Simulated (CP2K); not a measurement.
**MNDO run of C2H9NPSi (SMILES C[N]C[SiH2]P)**

Aim: the vertical ionisation energy of C2H9NPSi at MNDO, from 2 runs. 

Program for the calculation: CP2K 2026.2.

## 1. Starting point

C2H9NPSi has 14 atoms, charge 0, and is taken as a doublet. As SMILES, `C[N]C[SiH2]P`. The shape is that of a GFN2-xTB optimisation. This is one conformer, not always the lowest.

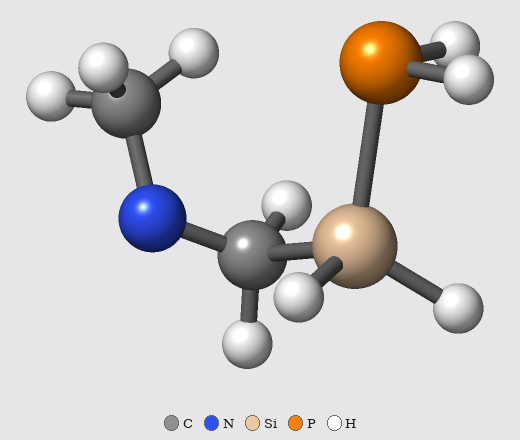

Viewed from a chosen angle; carbon grey, nitrogen blue, silicon light orange, phosphorus orange, hydrogen white.

## 2. Energy and forces at MNDO

gas.inp

```
&GLOBAL
 PROJECT_NAME gas
 RUN_TYPE ENERGY_FORCE
 PRINT_LEVEL MEDIUM
&END

&FORCE_EVAL
 METHOD QUICKSTEP
 &DFT
  MULTIPLICITY 2
  LSD T
  &QS
   METHOD MNDO
   EPS_DEFAULT 1.0E-10
   &SE
    &COULOMB
     CUTOFF [angstrom] 50
     RC_RANGE [angstrom] 0
    &END
    &EXCHANGE
     CUTOFF [angstrom] 50
     RC_RANGE [angstrom] 0
    &END
   &END
  &END
  ! no periodic images
  &POISSON
   PERIODIC NONE
   POISSON_SOLVER ANALYTIC
  &END
  ! SCF settings
  &SCF
   SCF_GUESS ATOMIC
   EPS_SCF 1.0E-06
   MAX_SCF 80
   ADDED_MOS 2
   &DIAGONALIZATION
    ALGORITHM STANDARD
   &END
   &MIXING
    METHOD DIRECT_P_MIXING
    ALPHA 0.4
   &END
  &END
  &PRINT
   &MOMENTS
    PERIODIC F
    REFERENCE COM
    MAX_MOMENT 1
   &END
   &MO ON
    ENERGIES T
    OCCUPATION_NUMBERS T
    NDIGITS 6
    &EACH
     QS_SCF 0
    &END
    ADD_LAST NUMERIC
   &END
   &HIRSHFELD OFF
   &END
  &END
 &END
 &SUBSYS
  &CELL
   ABC 21.1 20 20.6
   PERIODIC NONE
  &END
  &COORD
   C     -0.969670     0.892510     1.483650
   N     -1.392500    -0.217120     0.720390
   C     -1.164750    -0.173270    -0.635920
   Si     0.534620    -1.123280    -0.821060
   P      2.094450     0.218070     0.064040
   H     -0.402290     1.645170     0.911530
   H     -0.365560     0.544130     2.326880
   H     -1.853900     1.380310     1.914040
   H     -1.907100    -0.765160    -1.169880
   H     -1.075270     0.830020    -1.079780
   H      0.745040    -1.439130    -2.245020
   H      0.447920    -2.352710    -0.038430
   H      2.150040     1.087160    -1.017430
   H      3.158980    -0.526690    -0.413000
  &END
  &TOPOLOGY
   &CENTER_COORDINATES
   &END
  &END
 &END
 ! extra output
 &PRINT
  &FORCES ON
  &END
 &END
&END
```

Launch:

```console
OMP_NUM_THREADS=1 cp2k.psmp gas.inp > gas.out
```

What it wrote:

```text
CP2K| version string:                                       CP2K version 2026.2
[...]
 GLOBAL| Method name                                                        CP2K
[...]
 GLOBAL| Run type                                                   ENERGY_FORCE
[...]
                             - Atoms:                                         14
[...]
                             - Spherical basis functions:                     29
[...]
 Number of electrons:                                                         16
[...]
     1 P_Mix/Diag. 0.40E+00    0.0     0.39261271       -22.5111515217 -2.25E+01
[...]
    20 DIIS/Diag.  0.27E-06    0.0     0.00000097       -30.6057342531 -4.00E-11
  *** SCF run converged in    20 steps ***
  Core-core repulsion energy [eV]:                           2251.12909911665884
  Core Hamiltonian energy [eV]:                             -1258.77092750678185
  Two-electron integral energy [eV]:                        -3650.36510916449288
  Electronic energy [eV]:                                   -3083.95348208902851
  Total energy [eV]:                                         -832.82438297236968
  Atomic reference energy [eV]:                               834.55587216798506
  Heat of formation [kcal/mol]:                                39.92909257948057
[...]
 SE_DIPOLE| Moment [Debye]         -0.45590650       0.42058806       3.05123319
 SE_DIPOLE| Derivative [a.u.]       0.00000000       0.00000000       0.00000000
 ENERGY| Total FORCE_EVAL ( QS ) energy [hartree]            -30.605734253085082
 FORCES| Atomic forces [hartree/bohr]
 FORCES|   Atom     x               y               z               |f|
 FORCES|      1  9.61743333E-04  1.75590483E-02  1.08141362E-02   2.06443859E-02
 FORCES|      2 -1.87025341E-02 -2.63051131E-02  2.58726382E-02   4.13658937E-02
 FORCES|      3  5.61215110E-02 -2.09017242E-02 -3.43864618E-02   6.90574748E-02
 FORCES|      4 -2.19722119E-02 -5.91727201E-03  1.28157312E-03   2.27911087E-02
 FORCES|      5  4.56792388E-03 -1.88025942E-02 -5.33219888E-02   5.67242273E-02
 FORCES|      6  6.68344723E-03  1.18654522E-02  2.49955203E-04   1.36205690E-02
 FORCES|      7  1.16145376E-02 -4.76532277E-03  1.28354125E-02   1.79542084E-02
 FORCES|      8 -1.31263163E-02  9.34602647E-03  6.04247929E-03   1.72092983E-02
 FORCES|      9 -1.37250691E-02 -5.97786444E-03 -1.08540715E-02   1.84911669E-02
 FORCES|     10 -2.38588706E-03  6.35754728E-03 -1.04187184E-02   1.24362598E-02
 FORCES|     11 -1.58480583E-03  1.00809990E-02  3.38083551E-02   3.53149123E-02
 FORCES|     12  6.63268287E-03  2.53729549E-02 -1.81838983E-02   3.19129046E-02
 FORCES|     13 -1.45248291E-03 -9.69886110E-03  2.22067444E-02   2.42758545E-02
[...]
```

Run time: 1.8 s. Hardware: 1 thread of AMD EPYC 7R43 (Zen 3), shared host; peak memory 0.18 GiB.

## 3. The singlet cation, same level

molecule.inp

```
&GLOBAL
  PROJECT molecule
  RUN_TYPE ENERGY_FORCE
  PRINT_LEVEL MEDIUM
&END GLOBAL

&FORCE_EVAL
  METHOD QUICKSTEP
  &DFT
    CHARGE 1
    MULTIPLICITY 1
    &QS
      METHOD MNDO
      EPS_DEFAULT 1.0E-10
      &SE
        &COULOMB
          CUTOFF [angstrom] 50
          RC_RANGE [angstrom] 0
        &END COULOMB
        &EXCHANGE
          CUTOFF [angstrom] 50
          RC_RANGE [angstrom] 0
        &END EXCHANGE
      &END SE
    &END QS
    &POISSON
      PERIODIC NONE
      POISSON_SOLVER ANALYTIC
    &END POISSON
    &SCF
      SCF_GUESS ATOMIC
      EPS_SCF 1.0E-06
      MAX_SCF 80
      ADDED_MOS 4
      &DIAGONALIZATION
        ALGORITHM STANDARD
      &END DIAGONALIZATION
      &MIXING
        METHOD DIRECT_P_MIXING
        ALPHA 0.4
      &END MIXING
    &END SCF
    &PRINT
      &MOMENTS
        PERIODIC F
        REFERENCE COM
        MAX_MOMENT 1
      &END MOMENTS
      &MO ON
        ENERGIES T
        OCCUPATION_NUMBERS T
        NDIGITS 6
        &EACH
          QS_SCF 0
        &END EACH
        ADD_LAST NUMERIC
      &END MO
      &HIRSHFELD OFF
      &END HIRSHFELD
    &END PRINT
  &END DFT
  ! structure
  &SUBSYS
    ! box in angstrom
    &CELL
      ABC [angstrom] 21.1 20 20.6
      PERIODIC NONE
    &END CELL
    &COORD
      C     -0.969670     0.892510     1.483650
      N     -1.392500    -0.217120     0.720390
      C     -1.164750    -0.173270    -0.635920
      Si     0.534620    -1.123280    -0.821060
      P      2.094450     0.218070     0.064040
      H     -0.402290     1.645170     0.911530
      H     -0.365560     0.544130     2.326880
      H     -1.853900     1.380310     1.914040
      H     -1.907100    -0.765160    -1.169880
      H     -1.075270     0.830020    -1.079780
      H      0.745040    -1.439130    -2.245020
      H      0.447920    -2.352710    -0.038430
      H      2.150040     1.087160    -1.017430
      H      3.158980    -0.526690    -0.413000
    &END COORD
    &TOPOLOGY
      &CENTER_COORDINATES
      &END CENTER_COORDINATES
    &END TOPOLOGY
  &END SUBSYS
  ! extra output
  &PRINT
    &FORCES ON
    &END FORCES
  &END PRINT
&END FORCE_EVAL
```

Launch:

```console
OMP_NUM_THREADS=1 cp2k.psmp -i molecule.inp -o molecule.out
```

What it wrote:

```text
CP2K| version string:                                       CP2K version 2026.2
[...]
 GLOBAL| Method name                                                        CP2K
[...]
 GLOBAL| Run type                                                   ENERGY_FORCE
[...]
                             - Atoms:                                         14
[...]
                             - Spherical basis functions:                     29
[...]
 Number of electrons:                                                         30
[...]
     1 P_Mix/Diag. 0.40E+00    0.0     0.74976866       -22.1278779534 -2.21E+01
[...]
    20 DIIS/Diag.  0.44E-06    0.0     0.00000040       -30.2826719800 -5.88E-12
  *** SCF run converged in    20 steps ***
  Core-core repulsion energy [eV]:                           2251.12909911665884
  Core Hamiltonian energy [eV]:                             -1234.55657415409382
  Two-electron integral energy [eV]:                        -3681.21187282646724
  Electronic energy [eV]:                                   -3075.16251056732744
  Total energy [eV]:                                         -824.03341145066884
  Atomic reference energy [eV]:                               834.55587216798506
  Heat of formation [kcal/mol]:                               242.65372790635934
[...]
 SE_DIPOLE| Moment [Debye]          3.83500985       0.01231326       2.21308565
 SE_DIPOLE| Derivative [a.u.]       0.00000000       0.00000000       0.00000000
 ENERGY| Total FORCE_EVAL ( QS ) energy [hartree]            -30.282671980026912
 FORCES| Atomic forces [hartree/bohr]
 FORCES|   Atom     x               y               z               |f|
 FORCES|      1  6.39046196E-03  1.22935240E-02  3.66812993E-03   1.43326171E-02
 FORCES|      2  5.78474942E-03 -1.33634806E-02 -4.32482253E-02   4.56339230E-02
 FORCES|      3 -1.31836066E-02  6.71453088E-03  4.43000313E-02   4.67053014E-02
 FORCES|      4  2.85888979E-02 -3.50627621E-02 -6.52797931E-03   4.57092648E-02
 FORCES|      5 -2.93317332E-03 -1.69742890E-02 -5.31624550E-02   5.58835988E-02
 FORCES|      6  5.56222967E-03  1.17301143E-02 -1.17314371E-03   1.30349625E-02
 FORCES|      7  1.09507504E-02 -7.21162218E-03  1.75082241E-02   2.18738277E-02
 FORCES|      8 -1.82697978E-02  7.49169472E-03  8.59552548E-03   2.15358785E-02
 FORCES|      9 -8.32113731E-03 -1.77297238E-02 -1.41047463E-02   2.41356230E-02
 FORCES|     10  7.70706837E-03  6.94510283E-03 -1.14454193E-02   1.54476852E-02
 FORCES|     11 -9.34974530E-03  1.31236013E-02  3.52428743E-02   3.87518624E-02
 FORCES|     12  4.85455143E-04  2.94162046E-02 -1.71544090E-02   3.40561670E-02
 FORCES|     13 -6.94433661E-04 -8.61832479E-03  2.21202621E-02   2.37500264E-02
[...]
```

Wall time 1.6 s (1 thread of AMD EPYC 7R43 (Zen 3), shared host); peak memory 0.18 GiB.

## 4. Results

Level: MNDO.

```
                                                   quantity           value
                             doublet C2H9NPSi: total energy    -30.60573 Eh
                            doublet C2H9NPSi: dipole moment          3.11 D
       doublet C2H9NPSi: HOMO energy (highest over α and β)        -9.54 eV
        doublet C2H9NPSi: LUMO energy (lowest over α and β)        -0.25 eV
doublet C2H9NPSi: heat of formation at this unrelaxed shape   39.9 kcal/mol
                 doublet C2H9NPSi: largest force on an atom      3.551 eV/Å
                               singlet cation: total energy    -30.28267 Eh
                                singlet cation: HOMO energy       -14.61 eV
                                singlet cation: LUMO energy        -7.79 eV
                              singlet cation: HOMO–LUMO gap         6.82 eV
  singlet cation: heat of formation at this unrelaxed shape  242.7 kcal/mol
                   singlet cation: largest force on an atom      2.874 eV/Å
         vertical ionisation energy (to the singlet cation)        8.791 eV
```

In words: The vertical ionisation energy comes to 8.79 eV (848 kJ/mol). The largest force (doublet C2H9NPSi) is 3.55 eV/Å: the shape isn't a stationary point for this species at this level. Only the singlet of the ionised species was computed; a triplet could lie lower.
